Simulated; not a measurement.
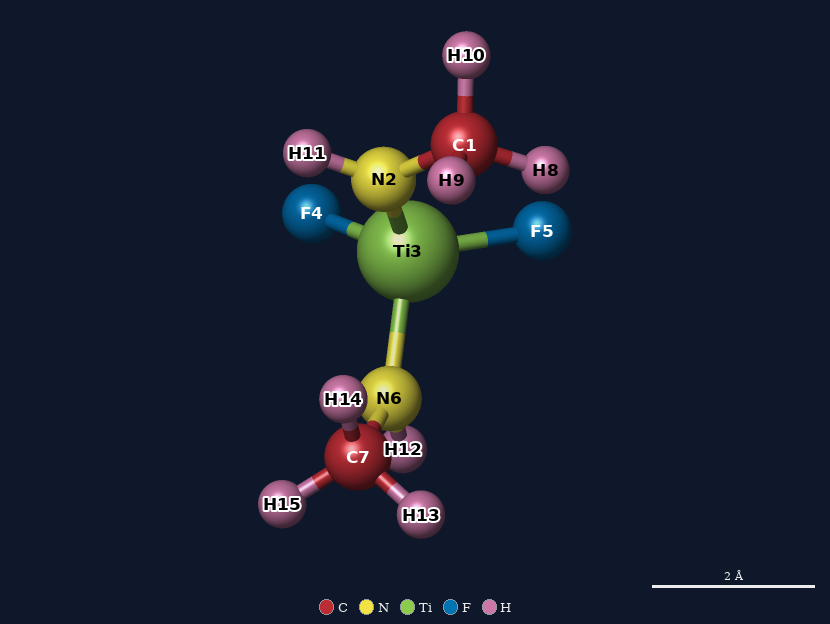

The view is orthographic, and the bar gives the scale. Charge 0, singlet. The computed structure is the end point of a PBE-D4/def2-SVP optimisation. No frequency run is at hand to confirm it as a minimum.

Give an XYZ file in the frame of the picture: x to the right, y up, z towards the viewer, origin at the mean of the atomic positions.

```xyz
15
C2H8F2N2Ti
C    0.73   1.76   1.23
N   -0.27   1.33   0.28
Ti   0.04   0.44  -1.34
F   -1.16   0.91  -2.57
F    1.70   0.70  -1.90
N   -0.20  -1.39  -0.95
C   -0.59  -2.11   0.24
H    1.74   1.45   0.89
H    0.57   1.32   2.25
H    0.76   2.87   1.36
H   -1.22   1.66   0.50
H   -0.03  -2.02  -1.75
H    0.20  -2.83   0.59
H   -0.77  -1.40   1.07
H   -1.53  -2.70   0.10
```

Cost: the run behind this (15 atoms in its input) took 14 s (wall time) on one NVIDIA H100 GPU, with 2 threads (processor not recorded). The GPU was shared, and the program was a development build.
